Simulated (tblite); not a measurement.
## Saddle-point search, with input and output: B6SiH12

- system: B6SiH12 (nido-B6H10 (SiH3 for H, site b on B))
- method: GFN2-xTB saddle search (eigenvector following) and harmonic vibrations, gas phase (tblite 0.8.0)

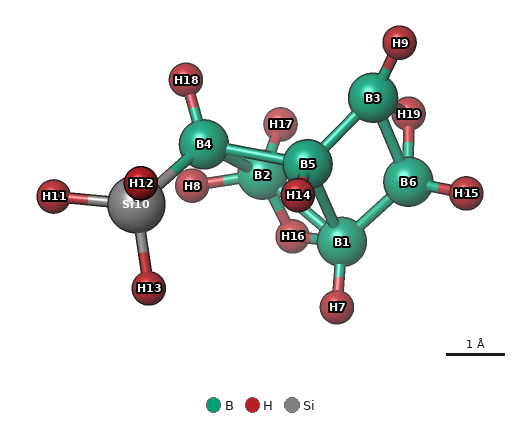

*The starting structure (ball-and-stick view, seen at a tilt; atoms are numbered from 1 in the order of the input).*

Bond lengths as drawn: B–B 1.60 to 1.89 Å, B–H 1.17 to 1.38 Å, B–Si 1.96 Å and H–Si 1.47 to 1.48 Å.

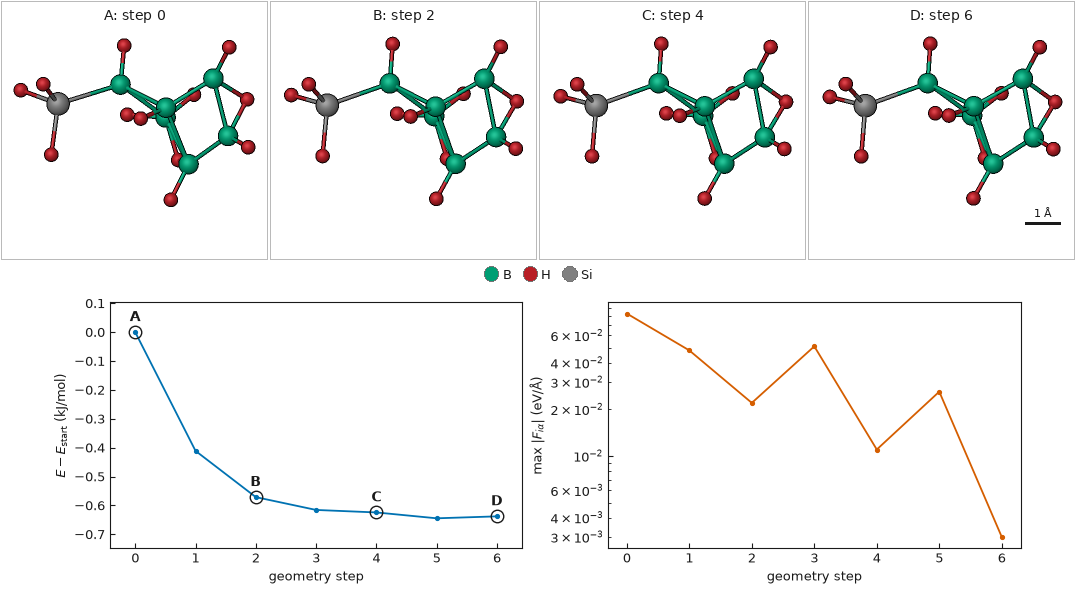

*Frames of the saddle-point search (ball-and-stick view, seen at a tilt) above the curves, on which the letters mark them (steps are counted from 0).*

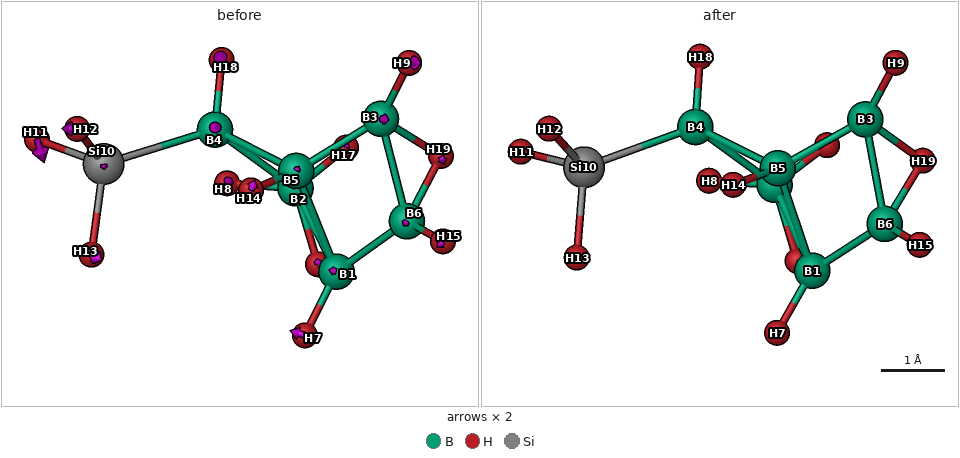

*Before (left) and after (right) the saddle-point search, at one scale (ball-and-stick view, seen at a tilt). The pink arrows give the displacements, magnified 2 times.*

After 6 geometry steps the energy has fallen by 0.64 kJ/mol. Largest force component: 0.083 eV/Å at the start, 0.003 eV/Å at the end. The largest move after the best rigid fit is that of H11, 0.22 Å. By element the largest moves are H 0.22 Å, B 0.11 Å, Si 0.05 Å. Among the contacts that change: B4–B5 1.876 → 1.831 Å, B2–B4 1.755 → 1.785 Å, B3–H19 1.385 → 1.360 Å, B1–B2 1.891 → 1.916 Å. Among the angles that change: B4–B2–H8 59.4° → 65.5°, B1–B2–B4 112.8° → 108.2°, B2–B4–Si10 130.0° → 126.5°. (Atoms are counted from 1 in the order of the input.)

The input that produced these results follows, with the program's output.

The input:
```
{"job": {"xc": "GFN2-xTB", "basis": "xTB", "kind": "saddle"}, "charge": 0, "multiplicity": 1}
B     -0.513833    -1.674439     0.325116
B     -1.307373    -0.036236    -0.188777
B      0.836522    -0.733127    -1.893153
B     -0.252180     1.340796     0.073588
B      0.578624    -0.288082    -0.347385
B      0.233950    -2.088548    -1.027749
H     -0.342147    -2.088946     1.415466
H     -1.672097     0.908889     0.515653
H      1.511635    -0.572035    -2.834073
Si     0.479571     2.069960     1.742908
H     -0.216351     3.298611     2.195952
H      1.900867     2.453029     1.675755
H      0.388090     1.177814     2.916830
H      1.491962    -0.201440     0.407080
H      1.040701    -2.935450    -1.182155
H     -1.706022    -1.090672     0.418232
H     -1.851092    -0.026097    -1.239566
H     -0.416782     2.113492    -0.803751
H     -0.184046    -1.627519    -2.169971
```

The first line tells a small driver script what to run in tblite; the rest is the geometry in Å.

Launched with:
```bash
OMP_NUM_THREADS=1 python <driver script> task.json out
```

Output:
```
step      E/eV     max force
  0    -411.19863   0.0994
  1    -411.20289   0.0542
  2    -411.20455   0.0234
  3    -411.20501   0.0673
  4    -411.20510   0.0118
  5    -411.20531   0.0322
  6    -411.20524   0.0032
lowest wavenumbers (cm-1): -284.1 38.7 108.6 140.9 196.2 211.6
```

Trajectory as extended XYZ (Å, eV, eV/Å), 7 frames, from step=0 to step=6:
```
19
Properties=species:S:1:pos:R:3:forces:R:3 step=0 energy=-411.19863
B    -0.5138   -1.6744    0.3251    0.0110   0.0280   0.0110
B    -1.3074   -0.0362   -0.1888    0.0170  -0.0830  -0.0520
B     0.8365   -0.7331   -1.8932   -0.0320  -0.0140  -0.0140
B    -0.2522    1.3408    0.0736    0.0270   0.0200   0.0430
B     0.5786   -0.2881   -0.3474    0.0240  -0.0030   0.0080
B     0.2339   -2.0885   -1.0277   -0.0050  -0.0180  -0.0160
H    -0.3421   -2.0889    1.4155    0.0060   0.0090   0.0070
H    -1.6721    0.9089    0.5157    0.0170   0.0280  -0.0070
H     1.5116   -0.5720   -2.8341   -0.0270   0.0080   0.0320
Si    0.4796    2.0700    1.7429    0.0260   0.0190   0.0280
H    -0.2164    3.2986    2.1960    0.0020  -0.0240   0.0040
H     1.9009    2.4530    1.6758   -0.0160   0.0100   0.0050
H     0.3881    1.1778    2.9168   -0.0010   0.0050   0.0020
H     1.4920   -0.2014    0.4071   -0.0300  -0.0030  -0.0150
H     1.0407   -2.9355   -1.1822   -0.0190   0.0190   0.0110
H    -1.7060   -1.0907    0.4182    0.0140   0.0090  -0.0260
H    -1.8511   -0.0261   -1.2396   -0.0610  -0.0350  -0.0170
H    -0.4168    2.1135   -0.8038    0.0180   0.0210  -0.0130
H    -0.1840   -1.6275   -2.1700    0.0290   0.0010   0.0080
19
Properties=species:S:1:pos:R:3:forces:R:3 step=1 energy=-411.20289
B    -0.5113   -1.6547    0.3409    0.0030   0.0080   0.0070
B    -1.3151   -0.0168   -0.1930    0.0050  -0.0300  -0.0270
B     0.8112   -0.7446   -1.9040   -0.0070  -0.0040  -0.0010
B    -0.1880    1.3332    0.0480    0.0320   0.0210   0.0230
B     0.5837   -0.2899   -0.3523    0.0120  -0.0040  -0.0060
B     0.2342   -2.0880   -1.0078    0.0050   0.0000  -0.0050
H    -0.3435   -2.0533    1.4380    0.0010   0.0030  -0.0020
H    -1.7037    0.9116    0.4980   -0.0180   0.0130   0.0120
H     1.4670   -0.5670   -2.8548   -0.0130   0.0020   0.0150
Si    0.4830    2.0570    1.7472    0.0170   0.0370   0.0170
H    -0.2859    3.2337    2.2267    0.0250  -0.0460  -0.0140
H     1.8831    2.5227    1.7051   -0.0480  -0.0100   0.0060
H     0.4305    1.1315    2.8980    0.0040   0.0150  -0.0120
H     1.5037   -0.2116    0.3944   -0.0130  -0.0030  -0.0020
H     1.0398   -2.9348   -1.1600   -0.0070   0.0040   0.0030
H    -1.7002   -1.0778    0.4104    0.0060   0.0020  -0.0080
H    -1.8512   -0.0253   -1.2498   -0.0140  -0.0110  -0.0020
H    -0.3472    2.1125   -0.8247    0.0050   0.0050  -0.0040
H    -0.1901   -1.6385   -2.1603    0.0050  -0.0030  -0.0010
19
Properties=species:S:1:pos:R:3:forces:R:3 step=2 energy=-411.20455
B    -0.4979   -1.6310    0.3563    0.0110  -0.0050   0.0000
B    -1.3108    0.0018   -0.2104   -0.0050   0.0020   0.0030
B     0.7856   -0.7639   -1.9282   -0.0050  -0.0050   0.0220
B    -0.1636    1.3404    0.0444    0.0110   0.0060   0.0160
B     0.5867   -0.2813   -0.3808   -0.0030  -0.0100  -0.0190
B     0.2431   -2.0943   -0.9846   -0.0010   0.0170   0.0010
H    -0.3303   -1.9970    1.4656   -0.0040   0.0070  -0.0220
H    -1.7218    0.9223    0.4755    0.0040  -0.0040  -0.0080
H     1.4188   -0.5938   -2.8953   -0.0100  -0.0060   0.0110
Si    0.4754    2.0389    1.7668    0.0010   0.0030  -0.0060
H    -0.3166    3.1900    2.2628    0.0040  -0.0150  -0.0060
H     1.8653    2.5304    1.7473   -0.0120  -0.0020   0.0030
H     0.4314    1.0917    2.8994    0.0030   0.0060  -0.0080
H     1.5199   -0.1835    0.3470   -0.0080   0.0040  -0.0060
H     1.0536   -2.9380   -1.1242   -0.0030   0.0030   0.0000
H    -1.6873   -1.0636    0.3945    0.0030   0.0010   0.0010
H    -1.8447   -0.0192   -1.2687    0.0010  -0.0020   0.0030
H    -0.3065    2.1305   -0.8215    0.0030  -0.0040   0.0070
H    -0.2004   -1.6803   -2.1460    0.0100   0.0030   0.0100
19
Properties=species:S:1:pos:R:3:forces:R:3 step=3 energy=-411.20501
B    -0.4940   -1.6141    0.3646    0.0040  -0.0030   0.0000
B    -1.3099    0.0187   -0.2208    0.0030   0.0000  -0.0020
B     0.7718   -0.7803   -1.9408   -0.0030   0.0000   0.0110
B    -0.1426    1.3440    0.0415    0.0010   0.0020   0.0040
B     0.5873   -0.2758   -0.4003    0.0010  -0.0070  -0.0070
B     0.2452   -2.0974   -0.9688    0.0010   0.0060   0.0030
H    -0.3282   -1.9602    1.4797   -0.0010   0.0030  -0.0080
H    -1.7341    0.9323    0.4598   -0.0010   0.0040   0.0000
H     1.3959   -0.6249   -2.9158    0.0010   0.0000  -0.0010
Si    0.4725    2.0255    1.7781    0.0070   0.0340   0.0380
H    -0.3610    3.1398    2.2989    0.0380  -0.0510  -0.0220
H     1.8467    2.5671    1.7669   -0.0490  -0.0180   0.0060
H     0.4646    1.0522    2.8911    0.0040   0.0310  -0.0270
H     1.5288   -0.1644    0.3155   -0.0070   0.0030  -0.0050
H     1.0567   -2.9414   -1.0993   -0.0020   0.0010  -0.0010
H    -1.6816   -1.0489    0.3852    0.0000  -0.0010   0.0000
H    -1.8386   -0.0095   -1.2814    0.0000   0.0000   0.0020
H    -0.2736    2.1419   -0.8188    0.0010  -0.0040   0.0040
H    -0.2058   -1.7046   -2.1353    0.0010   0.0000   0.0060
19
Properties=species:S:1:pos:R:3:forces:R:3 step=4 energy=-411.20510
B    -0.4950   -1.6213    0.3609    0.0000   0.0000   0.0010
B    -1.3112    0.0116   -0.2159    0.0000   0.0000  -0.0010
B     0.7765   -0.7728   -1.9355   -0.0010   0.0000   0.0020
B    -0.1499    1.3412    0.0433    0.0040   0.0020   0.0020
B     0.5863   -0.2783   -0.3926    0.0000  -0.0020  -0.0030
B     0.2452   -2.0953   -0.9753    0.0010   0.0010  -0.0010
H    -0.3284   -1.9756    1.4730   -0.0010   0.0010  -0.0010
H    -1.7315    0.9270    0.4664   -0.0020   0.0000   0.0010
H     1.4040   -0.6109   -2.9073   -0.0010  -0.0010   0.0010
Si    0.4735    2.0306    1.7737    0.0030  -0.0030  -0.0110
H    -0.3390    3.1612    2.2791   -0.0080   0.0050   0.0040
H     1.8536    2.5473    1.7608    0.0040   0.0040   0.0010
H     0.4485    1.0731    2.8966    0.0000  -0.0060   0.0040
H     1.5244   -0.1714    0.3277   -0.0010   0.0010   0.0000
H     1.0565   -2.9387   -1.1102    0.0000   0.0000   0.0000
H    -1.6834   -1.0559    0.3891    0.0000   0.0000   0.0000
H    -1.8416   -0.0141   -1.2757    0.0000   0.0000   0.0010
H    -0.2855    2.1361   -0.8189    0.0010   0.0000   0.0010
H    -0.2032   -1.6938   -2.1391    0.0000  -0.0010   0.0010
19
Properties=species:S:1:pos:R:3:forces:R:3 step=5 energy=-411.20531
B    -0.4935   -1.6109    0.3657    0.0030   0.0000  -0.0010
B    -1.3089    0.0229   -0.2239   -0.0010   0.0050   0.0050
B     0.7693   -0.7844   -1.9437   -0.0020  -0.0020  -0.0010
B    -0.1385    1.3449    0.0428   -0.0050  -0.0050  -0.0040
B     0.5870   -0.2754   -0.4056   -0.0020   0.0020   0.0020
B     0.2456   -2.0986   -0.9657   -0.0030   0.0000   0.0020
H    -0.3287   -1.9520    1.4823    0.0000   0.0020  -0.0030
H    -1.7375    0.9351    0.4563    0.0060  -0.0030  -0.0060
H     1.3923   -0.6334   -2.9201   -0.0010  -0.0010   0.0000
Si    0.4720    2.0230    1.7816    0.0020   0.0130   0.0260
H    -0.3711    3.1250    2.3074    0.0190  -0.0240  -0.0100
H     1.8390    2.5783    1.7712   -0.0220  -0.0090   0.0030
H     0.4773    1.0465    2.8904    0.0010   0.0170  -0.0160
H     1.5296   -0.1587    0.3076    0.0000   0.0010  -0.0030
H     1.0564   -2.9434   -1.0944    0.0000   0.0010   0.0010
H    -1.6803   -1.0457    0.3815    0.0000   0.0000   0.0000
H    -1.8367   -0.0062   -1.2848   -0.0010   0.0000  -0.0010
H    -0.2653    2.1444   -0.8164    0.0010  -0.0020   0.0010
H    -0.2080   -1.7114   -2.1323    0.0030   0.0030   0.0020
19
Properties=species:S:1:pos:R:3:forces:R:3 step=6 energy=-411.20524
B    -0.4956   -1.6183    0.3621    0.0000   0.0000   0.0000
B    -1.3104    0.0153   -0.2183    0.0000   0.0000  -0.0010
B     0.7749   -0.7766   -1.9373    0.0000   0.0000   0.0010
B    -0.1458    1.3421    0.0429    0.0020   0.0010   0.0010
B     0.5866   -0.2780   -0.3958    0.0000  -0.0010  -0.0010
B     0.2443   -2.0964   -0.9726    0.0000   0.0010   0.0000
H    -0.3298   -1.9693    1.4754    0.0000   0.0010   0.0000
H    -1.7323    0.9302    0.4631   -0.0010   0.0000   0.0000
H     1.4019   -0.6182   -2.9100   -0.0010  -0.0010   0.0000
Si    0.4736    2.0286    1.7757    0.0010   0.0000  -0.0030
H    -0.3523    3.1464    2.2894   -0.0020   0.0000   0.0010
H     1.8473    2.5629    1.7626    0.0000   0.0010   0.0010
H     0.4632    1.0642    2.8933    0.0000  -0.0020   0.0010
H     1.5258   -0.1689    0.3227    0.0000   0.0010  -0.0010
H     1.0549   -2.9408   -1.1057    0.0000   0.0000   0.0000
H    -1.6832   -1.0521    0.3869    0.0000   0.0000   0.0000
H    -1.8398   -0.0112   -1.2785    0.0000   0.0000   0.0000
H    -0.2785    2.1382   -0.8186    0.0010   0.0000   0.0000
H    -0.2047   -1.6982   -2.1373    0.0000  -0.0010   0.0000
```

Results in brief:

| quantity | value |
| --- | --- |
| outcome | converged |
| total energy | −411.2052 eV |
| point group | C1 |
| hardware | 1 CPU thread, shared host |
| wall time | 4 s |
| peak memory | 0.19 GiB |

Hardware used: one thread of Intel Xeon Platinum 8581C. The machine was shared with other jobs.
